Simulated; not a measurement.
# Molecular dynamics, with input and output: CH4Cl2FGa (part 1 of 3)

- system: CH4Cl2FGa
- method: RKS B3LYP/def2-SVP

It belongs to a series of runs on one base structure; here: dynamics from the highest image of the converged band.

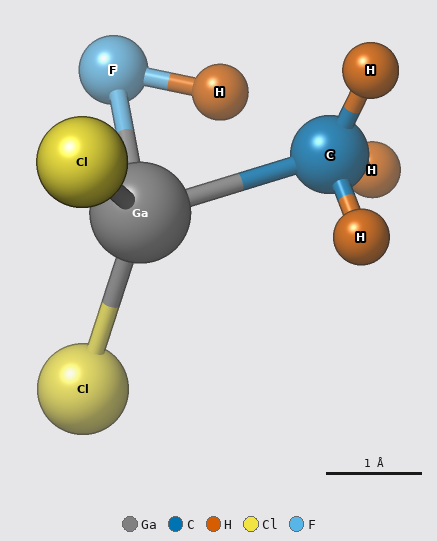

Figure 1. The input geometry (ball-and-stick view, seen at a tilt). Sticks mark near contacts. Bond lengths as drawn: Cl–Ga 2.15 Å, C–Ga 2.14 Å, C–H 1.10 to 1.11 Å, F–Ga 1.98 Å and F–H 1.16 Å.

The input
```yaml
crystal:
  periodic: [false, false, false]
  atoms:
    - { symbol: Ga, position_ang: [-0.057436, -0.386203, 0.085515] }
    - { symbol: C, position_ang: [-0.019444, -0.017751, 2.195906] }
    - { symbol: H, position_ang: [-0.890105, -0.186259, 2.849648] }
    - { symbol: H, position_ang: [0.922364, -0.142751, 2.75111] }
    - { symbol: H, position_ang: [-0.072344, 1.056225, 1.934233] }
    - { symbol: Cl, position_ang: [1.824417, -0.042643, -0.893126] }
    - { symbol: Cl, position_ang: [-1.921813, 0.101886, -0.865956] }
    - { symbol: F, position_ang: [-0.129365, -2.201939, 0.864203] }
    - { symbol: H, position_ang: [-0.088573, -1.354866, 1.662967] }
basis:
  gaussian: { orbitals: def2-SVP }
hamiltonian:
  xc: b3lyp
md:
  timestep: 0.5
  n_steps: 200
  ensemble: nve
  temperature: 300.0
  initial_velocities: maxwell_boltzmann
  seed: 9945
```

Machine: 4 threads of Intel Xeon (Sapphire Rapids), 16 GiB of memory available, shared host.

Launch command:
```bash
dft run input.yaml --threads 4 --pin off --max-ram 5120MiB --backend cpu --events-out ev --progress --plain --runs-dir out
```

Output
```
Engine: dft, x86_64-unknown-linux-gnu
Functional definition: B3LYP
  parameter a0 = 0.2
  parameter ax = 0.72
  parameter ac = 0.81
  exchange = (1 - a0 - ax)*slater_x + ax*b88_x + a0*exact_x
  correlation = (1 - ac)*vwn_rpa_c + ac*lyp_c
1187 factors; integrals over basis functions are off by at most 3.3e-4 eV
mean field evaluation 1: about -81223.7318 eV, gradient 5.5e1 eV
mean field evaluation 2: about -81218.9205 eV, gradient 7.4e1 eV
mean field evaluation 4: about -81229.8442 eV, gradient 3.4e0 eV
mean field evaluation 8: about -81229.8755 eV, gradient 5.3e-2 eV
mean field -81229.87551299 eV, -2985.1428655151 hartree, gradient 2.3e-5 eV, S^2 0.000000; 0 other end points of the search recorded, 0 dependent functions left out
the calculation of the forces begins
reference -81229.87576704 eV, -2985.1428748513 hartree; 42, 42 occupied and 74, 74 virtual orbitals, 1187 factors
md step     0: t =     0.00 fs  T =   300.0 K  F+E_penalty+E_count = -81229.87551299 eV  E_kin = 0.271446 eV  conserved = -81229.60406699 eV  (26 SCF iters)
these checks for a lower state are left out or cut short: starts, cluster_reference, orbital_swaps, neighbouring_geometries, increment
1187 factors; integrals over basis functions are off by at most 3.3e-4 eV
mean field evaluation 16: about -81229.8604 eV, gradient 8.3e-1 eV
mean field -81229.87151268 eV, -2985.1427185065 hartree, gradient 6.7e-6 eV, S^2 0.000000; 0 other end points of the search recorded, 0 dependent functions left out
the calculation of the forces begins
reference -81229.87176688 eV, -2985.1427278481 hartree; 42, 42 occupied and 74, 74 virtual orbitals, 1187 factors
md step     1: t =     0.50 fs  T =   295.7 K  F+E_penalty+E_count = -81229.87151268 eV  E_kin = 0.267522 eV  conserved = -81229.60399109 eV  (31 SCF iters)
[... from here on the SCF iterations and repeated set-up lines of each step are left out, up to the last step ...]
md step     2: t =     1.00 fs  T =   283.7 K  F+E_penalty+E_count = -81229.86055658 eV  E_kin = 0.256742 eV  conserved = -81229.60381472 eV  (31 SCF iters)
md step     3: t =     1.50 fs  T =   267.2 K  F+E_penalty+E_count = -81229.84538423 eV  E_kin = 0.241786 eV  conserved = -81229.60359785 eV  (31 SCF iters)
md step     4: t =     2.00 fs  T =   249.8 K  F+E_penalty+E_count = -81229.82941008 eV  E_kin = 0.226012 eV  conserved = -81229.60339785 eV  (31 SCF iters)
md step     5: t =     2.50 fs  T =   234.9 K  F+E_penalty+E_count = -81229.81581315 eV  E_kin = 0.212556 eV  conserved = -81229.60325733 eV  (24 SCF iters)
md step     6: t =     3.00 fs  T =   225.1 K  F+E_penalty+E_count = -81229.80683782 eV  E_kin = 0.203636 eV  conserved = -81229.60320170 eV  (24 SCF iters)
md step     7: t =     3.50 fs  T =   221.2 K  F+E_penalty+E_count = -81229.80337266 eV  E_kin = 0.200134 eV  conserved = -81229.60323898 eV  (24 SCF iters)
md step     8: t =     4.00 fs  T =   222.7 K  F+E_penalty+E_count = -81229.80481994 eV  E_kin = 0.201460 eV  conserved = -81229.60335968 eV  (25 SCF iters)
md step     9: t =     4.50 fs  T =   227.4 K  F+E_penalty+E_count = -81229.80925700 eV  E_kin = 0.205721 eV  conserved = -81229.60353583 eV  (31 SCF iters)
md step    10: t =     5.00 fs  T =   232.3 K  F+E_penalty+E_count = -81229.81389640 eV  E_kin = 0.210173 eV  conserved = -81229.60372320 eV  (31 SCF iters)
md step    11: t =     5.50 fs  T =   234.3 K  F+E_penalty+E_count = -81229.81582337 eV  E_kin = 0.211961 eV  conserved = -81229.60386257 eV  (31 SCF iters)
md step    12: t =     6.00 fs  T =   231.0 K  F+E_penalty+E_count = -81229.81293261 eV  E_kin = 0.209038 eV  conserved = -81229.60389471 eV  (31 SCF iters)
md step    13: t =     6.50 fs  T =   222.2 K  F+E_penalty+E_count = -81229.80483296 eV  E_kin = 0.201048 eV  conserved = -81229.60378536 eV  (31 SCF iters)
md step    14: t =     7.00 fs  T =   209.8 K  F+E_penalty+E_count = -81229.79334170 eV  E_kin = 0.189790 eV  conserved = -81229.60355181 eV  (31 SCF iters)
md step    15: t =     7.50 fs  T =   197.7 K  F+E_penalty+E_count = -81229.78217026 eV  E_kin = 0.178895 eV  conserved = -81229.60327491 eV  (31 SCF iters)
md step    16: t =     8.00 fs  T =   190.7 K  F+E_penalty+E_count = -81229.77566032 eV  E_kin = 0.172587 eV  conserved = -81229.60307333 eV  (30 SCF iters)
md step    17: t =     8.50 fs  T =   192.2 K  F+E_penalty+E_count = -81229.77697373 eV  E_kin = 0.173928 eV  conserved = -81229.60304564 eV  (27 SCF iters)
md step    18: t =     9.00 fs  T =   202.7 K  F+E_penalty+E_count = -81229.78661069 eV  E_kin = 0.183397 eV  conserved = -81229.60321392 eV  (30 SCF iters)
md step    19: t =     9.50 fs  T =   219.5 K  F+E_penalty+E_count = -81229.80208322 eV  E_kin = 0.198571 eV  conserved = -81229.60351182 eV  (30 SCF iters)
md step    20: t =    10.00 fs  T =   237.7 K  F+E_penalty+E_count = -81229.81891626 eV  E_kin = 0.215091 eV  conserved = -81229.60382558 eV  (29 SCF iters)
md step    21: t =    10.50 fs  T =   252.4 K  F+E_penalty+E_count = -81229.83239073 eV  E_kin = 0.228340 eV  conserved = -81229.60405055 eV  (29 SCF iters)
md step    22: t =    11.00 fs  T =   259.8 K  F+E_penalty+E_count = -81229.83918264 eV  E_kin = 0.235058 eV  conserved = -81229.60412422 eV  (29 SCF iters)
md step    23: t =    11.50 fs  T =   259.0 K  F+E_penalty+E_count = -81229.83835633 eV  E_kin = 0.234324 eV  conserved = -81229.60403183 eV  (29 SCF iters)
md step    24: t =    12.00 fs  T =   251.8 K  F+E_penalty+E_count = -81229.83160850 eV  E_kin = 0.227812 eV  conserved = -81229.60379607 eV  (29 SCF iters)
md step    25: t =    12.50 fs  T =   242.5 K  F+E_penalty+E_count = -81229.82288194 eV  E_kin = 0.219409 eV  conserved = -81229.60347286 eV  (29 SCF iters)
md step    26: t =    13.00 fs  T =   236.8 K  F+E_penalty+E_count = -81229.81741342 eV  E_kin = 0.214258 eV  conserved = -81229.60315555 eV  (29 SCF iters)
md step    27: t =    13.50 fs  T =   240.1 K  F+E_penalty+E_count = -81229.82022956 eV  E_kin = 0.217270 eV  conserved = -81229.60295989 eV  (29 SCF iters)
md step    28: t =    14.00 fs  T =   255.7 K  F+E_penalty+E_count = -81229.83436148 eV  E_kin = 0.231382 eV  conserved = -81229.60297910 eV  (29 SCF iters)
md step    29: t =    14.50 fs  T =   283.2 K  F+E_penalty+E_count = -81229.85947018 eV  E_kin = 0.256243 eV  conserved = -81229.60322680 eV  (30 SCF iters)
md step    30: t =    15.00 fs  T =   318.4 K  F+E_penalty+E_count = -81229.89168261 eV  E_kin = 0.288061 eV  conserved = -81229.60362117 eV  (30 SCF iters)
md step    31: t =    15.50 fs  T =   354.6 K  F+E_penalty+E_count = -81229.92486329 eV  E_kin = 0.320839 eV  conserved = -81229.60402440 eV  (29 SCF iters)
md step    32: t =    16.00 fs  T =   385.1 K  F+E_penalty+E_count = -81229.95273556 eV  E_kin = 0.348430 eV  conserved = -81229.60430583 eV  (30 SCF iters)
md step    33: t =    16.50 fs  T =   405.1 K  F+E_penalty+E_count = -81229.97091921 eV  E_kin = 0.366536 eV  conserved = -81229.60438366 eV  (30 SCF iters)
md step    34: t =    17.00 fs  T =   413.3 K  F+E_penalty+E_count = -81229.97823400 eV  E_kin = 0.373998 eV  conserved = -81229.60423573 eV  (30 SCF iters)
md step    35: t =    17.50 fs  T =   412.4 K  F+E_penalty+E_count = -81229.97705465 eV  E_kin = 0.373156 eV  conserved = -81229.60389843 eV  (30 SCF iters)
md step    36: t =    18.00 fs  T =   408.1 K  F+E_penalty+E_count = -81229.97271123 eV  E_kin = 0.369246 eV  conserved = -81229.60346542 eV  (27 SCF iters)
md step    37: t =    18.50 fs  T =   407.7 K  F+E_penalty+E_count = -81229.97198978 eV  E_kin = 0.368916 eV  conserved = -81229.60307363 eV  (30 SCF iters)
md step    38: t =    19.00 fs  T =   417.9 K  F+E_penalty+E_count = -81229.98098646 eV  E_kin = 0.378121 eV  conserved = -81229.60286570 eV  (29 SCF iters)
md step    39: t =    19.50 fs  T =   442.0 K  F+E_penalty+E_count = -81230.00291231 eV  E_kin = 0.399975 eV  conserved = -81229.60293720 eV  (29 SCF iters)
md step    40: t =    20.00 fs  T =   478.9 K  F+E_penalty+E_count = -81230.03665148 eV  E_kin = 0.433355 eV  conserved = -81229.60329652 eV  (29 SCF iters)
md step    41: t =    20.50 fs  T =   522.6 K  F+E_penalty+E_count = -81230.07668082 eV  E_kin = 0.472825 eV  conserved = -81229.60385587 eV  (29 SCF iters)
md step    42: t =    21.00 fs  T =   563.7 K  F+E_penalty+E_count = -81230.11449640 eV  E_kin = 0.510051 eV  conserved = -81229.60444583 eV  (29 SCF iters)
md step    43: t =    21.50 fs  T =   592.9 K  F+E_penalty+E_count = -81230.14132261 eV  E_kin = 0.536483 eV  conserved = -81229.60484008 eV  (29 SCF iters)
md step    44: t =    22.00 fs  T =   604.3 K  F+E_penalty+E_count = -81230.15164119 eV  E_kin = 0.546826 eV  conserved = -81229.60481535 eV  (29 SCF iters)
md step    45: t =    22.50 fs  T =   599.2 K  F+E_penalty+E_count = -81230.14648584 eV  E_kin = 0.542195 eV  conserved = -81229.60429115 eV  (29 SCF iters)
md step    46: t =    23.00 fs  T =   586.7 K  F+E_penalty+E_count = -81230.13436035 eV  E_kin = 0.530864 eV  conserved = -81229.60349625 eV  (29 SCF iters)
md step    47: t =    23.50 fs  T =   579.8 K  F+E_penalty+E_count = -81230.12754228 eV  E_kin = 0.524613 eV  conserved = -81229.60292965 eV  (29 SCF iters)
md step    48: t =    24.00 fs  T =   587.6 K  F+E_penalty+E_count = -81230.13466899 eV  E_kin = 0.531690 eV  conserved = -81229.60297895 eV  (28 SCF iters)
md step    49: t =    24.50 fs  T =   609.6 K  F+E_penalty+E_count = -81230.15514116 eV  E_kin = 0.551592 eV  conserved = -81229.60354952 eV  (29 SCF iters)
md step    50: t =    25.00 fs  T =   636.9 K  F+E_penalty+E_count = -81230.18046089 eV  E_kin = 0.576276 eV  conserved = -81229.60418485 eV  (29 SCF iters)
md step    51: t =    25.50 fs  T =   659.1 K  F+E_penalty+E_count = -81230.20085298 eV  E_kin = 0.596342 eV  conserved = -81229.60451138 eV  (29 SCF iters)
md step    52: t =    26.00 fs  T =   670.3 K  F+E_penalty+E_count = -81230.21095662 eV  E_kin = 0.606489 eV  conserved = -81229.60446795 eV  (29 SCF iters)
md step    53: t =    26.50 fs  T =   670.7 K  F+E_penalty+E_count = -81230.21106264 eV  E_kin = 0.606858 eV  conserved = -81229.60420456 eV  (29 SCF iters)
md step    54: t =    27.00 fs  T =   664.4 K  F+E_penalty+E_count = -81230.20505869 eV  E_kin = 0.601161 eV  conserved = -81229.60389787 eV  (29 SCF iters)
md step    55: t =    27.50 fs  T =   656.6 K  F+E_penalty+E_count = -81230.19773075 eV  E_kin = 0.594072 eV  conserved = -81229.60365899 eV  (28 SCF iters)
md step    56: t =    28.00 fs  T =   651.4 K  F+E_penalty+E_count = -81230.19292000 eV  E_kin = 0.589386 eV  conserved = -81229.60353434 eV  (29 SCF iters)
md step    57: t =    28.50 fs  T =   651.1 K  F+E_penalty+E_count = -81230.19265452 eV  E_kin = 0.589112 eV  conserved = -81229.60354227 eV  (29 SCF iters)
md step    58: t =    29.00 fs  T =   655.5 K  F+E_penalty+E_count = -81230.19679525 eV  E_kin = 0.593101 eV  conserved = -81229.60369391 eV  (29 SCF iters)
md step    59: t =    29.50 fs  T =   661.9 K  F+E_penalty+E_count = -81230.20291529 eV  E_kin = 0.598942 eV  conserved = -81229.60397342 eV  (29 SCF iters)
md step    60: t =    30.00 fs  T =   665.8 K  F+E_penalty+E_count = -81230.20671051 eV  E_kin = 0.602427 eV  conserved = -81229.60428360 eV  (28 SCF iters)
md step    61: t =    30.50 fs  T =   662.3 K  F+E_penalty+E_count = -81230.20368006 eV  E_kin = 0.599263 eV  conserved = -81229.60441687 eV  (28 SCF iters)
md step    62: t =    31.00 fs  T =   650.0 K  F+E_penalty+E_count = -81230.19229508 eV  E_kin = 0.588131 eV  conserved = -81229.60416405 eV  (28 SCF iters)
md step    63: t =    31.50 fs  T =   633.6 K  F+E_penalty+E_count = -81230.17687090 eV  E_kin = 0.573301 eV  conserved = -81229.60356969 eV  (28 SCF iters)
md step    64: t =    32.00 fs  T =   622.7 K  F+E_penalty+E_count = -81230.16649096 eV  E_kin = 0.563418 eV  conserved = -81229.60307279 eV  (28 SCF iters)
md step    65: t =    32.50 fs  T =   624.7 K  F+E_penalty+E_count = -81230.16842240 eV  E_kin = 0.565254 eV  conserved = -81229.60316851 eV  (28 SCF iters)
md step    66: t =    33.00 fs  T =   637.9 K  F+E_penalty+E_count = -81230.18107461 eV  E_kin = 0.577228 eV  conserved = -81229.60384654 eV  (28 SCF iters)
md step    67: t =    33.50 fs  T =   651.7 K  F+E_penalty+E_count = -81230.19421908 eV  E_kin = 0.589649 eV  conserved = -81229.60456977 eV  (28 SCF iters)
md step    68: t =    34.00 fs  T =   654.2 K  F+E_penalty+E_count = -81230.19674154 eV  E_kin = 0.591908 eV  conserved = -81229.60483307 eV  (28 SCF iters)
md step    69: t =    34.50 fs  T =   640.7 K  F+E_penalty+E_count = -81230.18422384 eV  E_kin = 0.579675 eV  conserved = -81229.60454856 eV  (26 SCF iters)
md step    70: t =    35.00 fs  T =   615.2 K  F+E_penalty+E_count = -81230.16061560 eV  E_kin = 0.556663 eV  conserved = -81229.60395237 eV  (26 SCF iters)
md step    71: t =    35.50 fs  T =   587.5 K  F+E_penalty+E_count = -81230.13492501 eV  E_kin = 0.531582 eV  conserved = -81229.60334274 eV  (26 SCF iters)
md step    72: t =    36.00 fs  T =   567.7 K  F+E_penalty+E_count = -81230.11663727 eV  E_kin = 0.513704 eV  conserved = -81229.60293290 eV  (25 SCF iters)
md step    73: t =    36.50 fs  T =   563.0 K  F+E_penalty+E_count = -81230.11223605 eV  E_kin = 0.509405 eV  conserved = -81229.60283127 eV  (28 SCF iters)
md step    74: t =    37.00 fs  T =   575.0 K  F+E_penalty+E_count = -81230.12334429 eV  E_kin = 0.520279 eV  conserved = -81229.60306520 eV  (28 SCF iters)
md step    75: t =    37.50 fs  T =   599.7 K  F+E_penalty+E_count = -81230.14624364 eV  E_kin = 0.542652 eV  conserved = -81229.60359180 eV  (29 SCF iters)
md step    76: t =    38.00 fs  T =   628.2 K  F+E_penalty+E_count = -81230.17264934 eV  E_kin = 0.568372 eV  conserved = -81229.60427759 eV  (28 SCF iters)
md step    77: t =    38.50 fs  T =   648.9 K  F+E_penalty+E_count = -81230.19199553 eV  E_kin = 0.587124 eV  conserved = -81229.60487141 eV  (28 SCF iters)
md step    78: t =    39.00 fs  T =   652.6 K  F+E_penalty+E_count = -81230.19550543 eV  E_kin = 0.590470 eV  conserved = -81229.60503570 eV  (28 SCF iters)
md step    79: t =    39.50 fs  T =   637.5 K  F+E_penalty+E_count = -81230.18132809 eV  E_kin = 0.576799 eV  conserved = -81229.60452950 eV  (28 SCF iters)
md step    80: t =    40.00 fs  T =   612.6 K  F+E_penalty+E_count = -81230.15781280 eV  E_kin = 0.554297 eV  conserved = -81229.60351583 eV  (28 SCF iters)
md step    81: t =    40.50 fs  T =   594.5 K  F+E_penalty+E_count = -81230.14057960 eV  E_kin = 0.537927 eV  conserved = -81229.60265238 eV  (29 SCF iters)
md step    82: t =    41.00 fs  T =   596.8 K  F+E_penalty+E_count = -81230.14263713 eV  E_kin = 0.540040 eV  conserved = -81229.60259679 eV  (27 SCF iters)
md step    83: t =    41.50 fs  T =   620.6 K  F+E_penalty+E_count = -81230.16487426 eV  E_kin = 0.561536 eV  conserved = -81229.60333826 eV  (28 SCF iters)
md step    84: t =    42.00 fs  T =   654.2 K  F+E_penalty+E_count = -81230.19616737 eV  E_kin = 0.591922 eV  conserved = -81229.60424585 eV  (28 SCF iters)
md step    85: t =    42.50 fs  T =   682.7 K  F+E_penalty+E_count = -81230.22248099 eV  E_kin = 0.617742 eV  conserved = -81229.60473860 eV  (28 SCF iters)
md step    86: t =    43.00 fs  T =   697.4 K  F+E_penalty+E_count = -81230.23568160 eV  E_kin = 0.630995 eV  conserved = -81229.60468664 eV  (28 SCF iters)
md step    87: t =    43.50 fs  T =   698.1 K  F+E_penalty+E_count = -81230.23598099 eV  E_kin = 0.631696 eV  conserved = -81229.60428478 eV  (28 SCF iters)
md step    88: t =    44.00 fs  T =   691.3 K  F+E_penalty+E_count = -81230.22928792 eV  E_kin = 0.625493 eV  conserved = -81229.60379489 eV  (28 SCF iters)
md step    89: t =    44.50 fs  T =   685.0 K  F+E_penalty+E_count = -81230.22318570 eV  E_kin = 0.619773 eV  conserved = -81229.60341313 eV  (28 SCF iters)
```

Time and hardware: the B3LYP/def2-SVP dynamics run behind this (9 atoms in its input) took 5.2 min (wall time) on 4 threads of Intel Xeon Platinum 8488C (Sapphire Rapids). The machine was shared with other jobs. The program was a development build.
